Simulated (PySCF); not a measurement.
Ba⁴⁶⁺: atomic calculation

System: Ba⁴⁶⁺, configuration 1s2 2s2 2p6, multiplicity 1.
Method: unrestricted HF, even-tempered 17s11p6d5f4g, non-relativistic, point nucleus (PySCF).

**Results in brief**

- outcome: converged
- total energy: −5796.4126 hartree
- kinetic energy: 5796.4095 hartree
- −E/T (1 by the virial theorem at the basis-set limit): 1.0000
- SCF iterations: 1
- hardware: 1 CPU thread, shared host
- CPU time: 16 s (integrals apart)

**Notes**

Relativity is left out, which matters for an atom this heavy.

**Input file**
```python
from pyscf import gto, scf, dft, mp, cc
mol = gto.M(atom="Ba 0 0 0", charge=46, spin=0, symmetry="D2h",
            basis=gto.etbs([(0, 17, 23, 2.2), (1, 11, 29, 2.2), (2, 6, 120, 2.4), (3, 5, 180, 2.4), (4, 4, 270, 2.4)]))
mf = scf.UHF(mol)
mf.irrep_nelec = {'Ag': (2, 2), 'B1u': (1, 1), 'B2u': (1, 1), 'B3u': (1, 1)}
mf.kernel()
```

The script is an equivalent of what the driver set up; the driver started from orbitals of its own, so the log can be shorter than this script's would be, and it computed the properties (radii, ⟨L²⟩, response) afterwards. It held the occupations shell by shell, which the script's counts by irreducible representation don't always enforce.

**The program's output (extracts)**
```
damping factor = 0
level_shift factor = 0
DIIS = <class 'pyscf.scf.diis.CDIIS'>
diis_start_cycle = 1
diis_space = 10
diis_damp = 0
SCF conv_tol = 1e-09
SCF conv_tol_grad = None
number electrons alpha = 5  beta = 5
cycle= 1 E= -5796.41261474382  delta_E= 7.28e-12  |g|= 3.72e-07  |ddm|= 2.88e-07
converged SCF energy = -5796.41261474382  <S^2> = -1.2434498e-14  2S+1 = 1
```

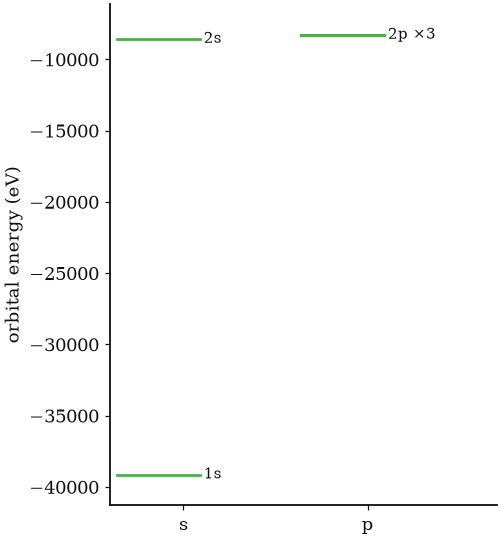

Fig. 1: Orbital energies of the mean field, from the top down to −39.14 keV, by angular momentum; ×n counts the orbitals under one label. The highest filled orbital is 2p at −8295 eV, the lowest empty one s at −3360 eV.

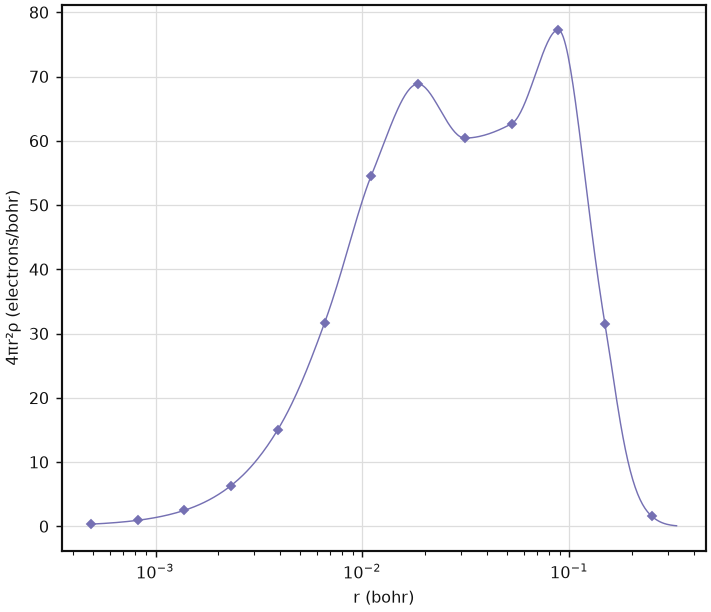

Fig. 2: Spherically averaged radial density 4πr²ρ of the mean field; markers are the stored points, which are sparse, and the line is a monotone interpolation between them. The largest stored value is 77.3 electrons/bohr at r = 0.088 bohr. Root-mean-square radii of the shells: 1s 0.0313, 2p 0.106, 2s 0.123 bohr.
